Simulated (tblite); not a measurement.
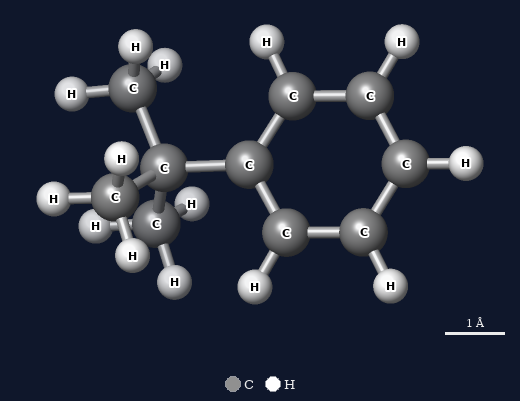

Fig. 1: The structure (ball-and-stick view, seen at a tilt).

**Frequency calculation, with input and output: C10H14**

C10H14, SMILES CC(C)(C)c1ccccc1, computed with GFN2-xTB harmonic vibrations, gas phase (tblite 0.8.0).

The input:
```
{"job": {"kind": "ir", "xc": "GFN2-xTB", "basis": "xTB"}, "charge": 0, "multiplicity": 1}
C     -2.210347     1.036288     0.141345
C     -1.390114    -0.171743    -0.319807
C     -1.740118    -1.361696     0.584850
C      0.109470     0.075305    -0.252213
C      0.659586     1.273221     0.186655
C      2.031712     1.456844     0.234772
C      2.888864     0.446682    -0.158002
C      2.357266    -0.753103    -0.597558
C      0.987880    -0.933328    -0.641283
H     -1.989725     1.287648     1.176240
H     -2.016778     1.903896    -0.485371
H     -3.270929     0.802351     0.071408
H     -1.235441    -2.267126     0.259704
H     -1.442210    -1.154913     1.610657
H     -2.812426    -1.544491     0.566520
H      0.025634     2.086550     0.500524
H      2.430191     2.398790     0.583301
H      3.958677     0.590802    -0.121696
H      3.012155    -1.554448    -0.908224
H      0.604139    -1.882044    -0.986125
C     -1.782305    -0.489684    -1.769791
H     -1.519435     0.341074    -2.421579
H     -1.276687    -1.380773    -2.131519
H     -2.855355    -0.656427    -1.839122
```

The first line tells a small driver script what to run in tblite; the rest is the geometry in Å.

Run as:
```bash
OMP_NUM_THREADS=1 python <driver script> task.json out
```

What the program printed:
```
mode    cm-1     km/mol
  1      49.2      0.02
  2     115.1      0.12
  3     179.3      0.03
  4     216.8      0.08
  5     231.3      0.09
  6     304.7      0.03
  7     309.9      0.16
  8     314.9      0.04
  9     344.7      0.02
 10     375.5      0.00
 11     382.9      0.40
 12     454.8      0.08
 13     526.9      1.57
 14     527.1      0.05
 15     590.6      0.00
 16     673.6      3.66
 17     721.6      1.18
 18     759.3     20.28
 19     875.6      0.00
 20     882.0      3.11
 21     900.7      0.26
 22     929.3      0.02
 23     932.0      0.01
 24     960.7      1.46
 25     962.7      1.08
 26     963.5      0.11
 27     980.8      4.05
 28    1034.7      0.20
 29    1035.9      0.08
 30    1093.7      2.24
 31    1131.5      0.76
 32    1144.4     17.13
 33    1184.4      0.10
 34    1216.8      0.94
 35    1228.3     12.99
 36    1235.3      8.93
 37    1289.9     11.39
 38    1293.7      0.27
 39    1321.8      0.94
 40    1404.5      3.78
 41    1405.9      3.21
 42    1429.2      0.95
 43    1433.6      0.25
 44    1481.4      1.47
 45    1492.4      0.05
 46    1494.6      0.19
 47    1502.6      1.13
 48    1506.5      2.64
 49    1515.0      2.37
 50    1520.4      5.64
 51    1589.8      0.17
 52    1607.1      6.64
 53    3021.3      3.91
 54    3023.6      8.95
 55    3027.1      1.20
 56    3030.3    127.05
 57    3031.4     10.53
 58    3035.5     84.77
 59    3037.9     41.89
 60    3046.5     11.91
 61    3050.0     39.65
 62    3069.4      2.18
 63    3073.0     16.47
 64    3082.6     99.53
 65    3089.7     68.50
 66    3111.2     31.78
ZPE 549.018  H(298)-E 578.158  G(298)-E 459.112 kJ/mol  S 399.28 J/(mol K)
```

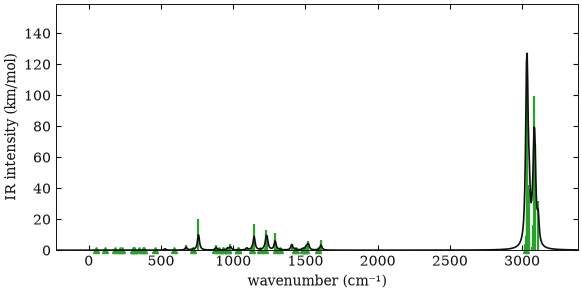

Fig. 2: Harmonic infrared spectrum, unscaled: sticks (degenerate modes added up, dark ones marked on the axis) with a Lorentzian envelope of 16 cm⁻¹ full width, scaled to the tallest stick. 66 modes from 49 to 3111 cm⁻¹, none imaginary. The strongest line is at 3030 cm⁻¹ (127 km/mol).

Key numbers:

- outcome: converged
- total energy: −776.7531 eV
- zero-point energy: 131.2180 kcal/mol
- hardware: 1 CPU thread, shared host
- wall time: 1.2 s
- peak memory: 0.31 GiB

Hardware used: one thread of Arm Neoverse V1. The machine was shared with other jobs.
